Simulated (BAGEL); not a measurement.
**One shape, several levels: BeH2 (beryllium dihydride)**

We compute a comparison of 6 runs (HF/3-21G, HF/def2-SVP, B3LYP/6-31G, B3LYP/6-31G*, PBE0/def2-SVP) of BeH2 (beryllium dihydride). 

Program for the calculation: BAGEL 1.2.2.

3 further runs of the same task are left out: 2 that didn't finish, 1 set aside as unsound or not needed.

## 1. The molecule

BeH2: 3 atoms, total charge 0, spin state singlet. As SMILES, `[BeH2]`. The shape comes from GFN2-xTB, which is rough for such elements, and wasn't checked as a minimum.

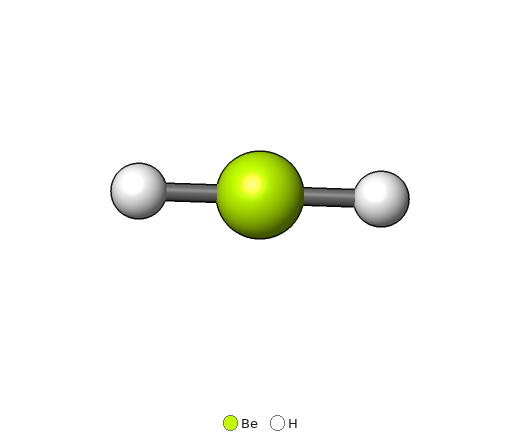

The structure, seen from a chosen angle (beryllium green, hydrogen white).

## 2. A single-point energy at HF/3-21G (run 1)

Contents of hf.json:

```json
{ "bagel" : [

{
  "title" : "molecule",
  "basis" : "3-21g",
  "df_basis" : "qzvpp-jkfit",
  "angstrom" : false,
  "geometry" : [
    { "atom" : "Be", "xyz" : [  0.00115273, -0.00060471,  0.00054802 ] },
    { "atom" : "H", "xyz" : [  1.34287718,  1.78042437,  0.93273102 ] },
    { "atom" : "H", "xyz" : [ -1.34401101, -1.77981965, -0.93327904 ] }
  ]
},
{ "title" : "hf", "df" : false },
{ "title" : "print", "file" : "orbitals.molden", "orbitals" : true }

]}
```

Started as:

```bash
BAGEL_NUM_THREADS=1 BAGEL hf.json > hf.out
```

Log:

```text
* using 1 threads per process

  ===============================================================
  ===============================================================

  *** Geometry ***

  { "atom" : "Be", "xyz" : [      0.001153,     -0.000605,      0.000548 ] },
  { "atom" : "H", "xyz" : [      1.342877,      1.780424,      0.932731 ] },
  { "atom" : "H", "xyz" : [     -1.344011,     -1.779820,     -0.933279 ] },

  Number of auxiliary basis functions:       87

  Since a DF basis is specified, we compute 2- and 3-index integrals:
    o Being stored without compression. Storage requirement is 0.000 GB

  Number of basis functions:       13
  Number of electrons      :        6

    * METHOD: MOLECULE                             0.01

  *** RHF ***

  === Nuclear Repulsion ===
     3.5160675489

      * DIIS with orbital gradients will be used.

  === RHF iteration (3-21g) ===
      0        -15.63837838          0.02212186           0.00
      1        -15.66964544          0.00577732           0.00
      2        -15.67149066          0.00029413           0.00
      3        -15.67149563          0.00002079           0.00
      4        -15.67149570          0.00000333           0.00
      5        -15.67149570          0.00000026           0.00
      6        -15.67149570          0.00000002           0.00
      7        -15.67149570          0.00000000           0.00
    * SCF iteration converged.

    * Permanent dipole moment:
           (   -0.001260,     0.000718,    -0.000596) a.u.

    * METHOD: HF                                   0.03

    * METHOD: PRINT                                0.00

  ===============================================================
```

It took 0.42 s on 1 thread of Intel Xeon 6975P-C (Granite Rapids), shared host; peak memory 0.16 GiB.

## 3. The energy at HF/def2-SVP (run 2)

Contents of input.json:

```json
{ "bagel": [

{
  "title": "molecule",
  "basis": "svp",
  "df_basis": "qzvpp-jkfit",
  "angstrom": true,
  "geometry": [
    { "atom": "Be", "xyz": [       0.000610,      -0.000320,       0.000290 ] },
    { "atom": "H", "xyz": [       0.710620,       0.942160,       0.493580 ] },
    { "atom": "H", "xyz": [      -0.711220,      -0.941840,      -0.493870 ] }
  ]
},

{
  "title": "hf",
  "df": false
},

{
  "title": "print",
  "file": "orbitals.molden",
  "orbitals": true
}

]}
```

Started as:

```bash
BAGEL_NUM_THREADS=1 BAGEL input.json > input.out
```

Log:

```text
* using 1 threads per process

  ===============================================================
  ===============================================================

  *** Geometry ***

  { "atom" : "Be", "xyz" : [      0.001153,     -0.000605,      0.000548 ] },
  { "atom" : "H", "xyz" : [      1.342877,      1.780424,      0.932731 ] },
  { "atom" : "H", "xyz" : [     -1.344011,     -1.779820,     -0.933279 ] },

  Number of auxiliary basis functions:       87

  Since a DF basis is specified, we compute 2- and 3-index integrals:
    o Being stored without compression. Storage requirement is 0.000 GB

  Number of basis functions:       19
  Number of electrons      :        6

    * METHOD: MOLECULE                             0.01

  *** RHF ***

  === Nuclear Repulsion ===
     3.5160675463

      * DIIS with orbital gradients will be used.

  === RHF iteration (svp) ===
      0        -15.70440998          0.01834470           0.00
      1        -15.74865847          0.00479547           0.00
      2        -15.75150017          0.00043579           0.00
      3        -15.75152143          0.00005842           0.00
      4        -15.75152185          0.00000921           0.00
      5        -15.75152186          0.00000110           0.00
      6        -15.75152186          0.00000009           0.00
      7        -15.75152186          0.00000002           0.00
      8        -15.75152186          0.00000000           0.00
    * SCF iteration converged.

    * Permanent dipole moment:
           (   -0.001245,     0.000701,    -0.000590) a.u.

    * METHOD: HF                                   0.04

    * METHOD: PRINT                                0.00

  ===============================================================
```

Run time: 0.46 s. Hardware: 1 thread of Intel Xeon 6975P-C (Granite Rapids), shared host; peak memory 0.079 GiB.

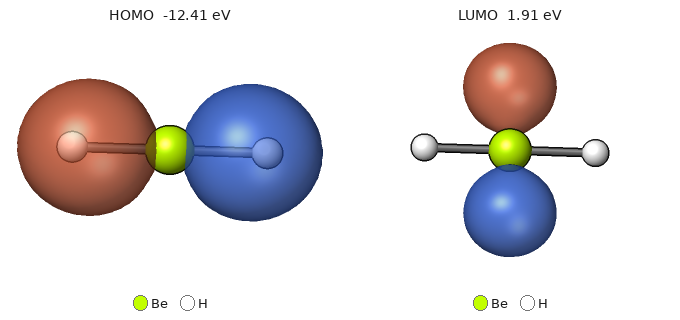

Frontier orbitals of this run, surfaces at ±0.2 Å^-3/2.

Runs 3 to 5 aren't shown in full; the table further down has their settings and results.

## 4. A single-point energy at PBE0/def2-SVP (density fitting with qzvpp-jkfit) (run 6)

Contents of job.json:

```json
{ "bagel" : [

{
  "title" : "molecule",
  "basis" : "svp",
  "df_basis" : "qzvpp-jkfit",
  "angstrom" : true,
  "geometry" : [
    { "atom" : "Be", "xyz" : [       0.000610,      -0.000320,       0.000290 ] },
    { "atom" : "H", "xyz" : [       0.710620,       0.942160,       0.493580 ] },
    { "atom" : "H", "xyz" : [      -0.711220,      -0.941840,      -0.493870 ] }
  ]
},

{ "title" : "ks", "xc_func" : "pbe0" },

{ "title" : "print", "file" : "orbitals.molden", "orbitals" : true }

]}
```

Started as:

```bash
BAGEL_NUM_THREADS=1 BAGEL job.json > job.out
```

Log:

```text
* using 1 threads per process

  ===============================================================
  ===============================================================

  *** Geometry ***

  { "atom" : "Be", "xyz" : [      0.001153,     -0.000605,      0.000548 ] },
  { "atom" : "H", "xyz" : [      1.342877,      1.780424,      0.932731 ] },
  { "atom" : "H", "xyz" : [     -1.344011,     -1.779820,     -0.933279 ] },

  Number of auxiliary basis functions:       87

  Since a DF basis is specified, we compute 2- and 3-index integrals:
    o Being stored without compression. Storage requirement is 0.000 GB

  Number of basis functions:       19
  Number of electrons      :        6

    * METHOD: MOLECULE                             0.01

  *** Kohn-Sham DFT ***

    * Removing 2958 points whose weight is below 1.00e-10
    * Grid points: 41760

  === Nuclear Repulsion ===
     3.5160675463

       - DIIS with orbital gradients will be used.

  === KS iteration (pbe0 / svp) ===
      0        -15.25349143          0.09593727           0.02
      1        -15.82535072          0.02541453           0.02
      2        -15.85139152          0.00714527           0.02
      3        -15.85327602          0.00021649           0.02
      4        -15.85327741          0.00003309           0.02
      5        -15.85327746          0.00000132           0.02
      6        -15.85327746          0.00000010           0.02
      7        -15.85327746          0.00000000           0.02
    * SCF iteration converged.

    * Permanent dipole moment:
           (   -0.001108,     0.000650,    -0.000522) a.u.

    * METHOD: KS                                   0.19

    * METHOD: PRINT                                0.00

  ===============================================================
```

Wall time 0.54 s (1 thread of Intel Xeon 6975P-C (Granite Rapids), shared host); peak memory 0.16 GiB.

## 5. The series

```
run                                                                 level  integral approximation      task  energy (Eh)  dipole moment (D)  HOMO energy (eV)  LUMO energy (eV)  wall time
  1                                                              HF/3-21G                    none    energy   -15.671496               0.00            -12.39              2.27     0.42 s
  2                                                           HF/def2-SVP                    none    energy   -15.751522               0.00            -12.41              1.91     0.46 s
  3                        B3LYP/6-31G (density fitting with qzvpp-jkfit)             qzvpp-jkfit    energy   -15.911471               0.00             -8.72             -0.69     0.56 s
  4  B3LYP/6-31G* (density fitting with qzvpp-jkfit, spherical functions)             qzvpp-jkfit  gradient   -15.915546               0.00                 –                 –     0.87 s
  5  B3LYP/6-31G* (density fitting with qzvpp-jkfit, Cartesian functions)             qzvpp-jkfit  gradient   -15.915909               0.00                 –                 –      0.8 s
  6                      PBE0/def2-SVP (density fitting with qzvpp-jkfit)             qzvpp-jkfit    energy   -15.853277               0.00             -8.95             -0.73     0.54 s
```

## 6. What came out

| quantity | value |
| --- | --- |
| run 6: total energy | -15.85328 Eh |
| run 6: dipole moment | 0.00 D |
| run 6: HOMO energy | -8.95 eV |
| run 6: LUMO energy | -0.73 eV |
| run 6: HOMO–LUMO gap | 8.21 eV |

In words: Over runs 1, 2, 3, 6 the HOMO–LUMO gap runs from 8.03 eV (B3LYP/6-31G) to 14.66 eV (HF/3-21G). The two ends differ in method and basis. Totals of different functionals can't be ranked against each other. All runs together took 3.7 s, the longest 0.87 s.
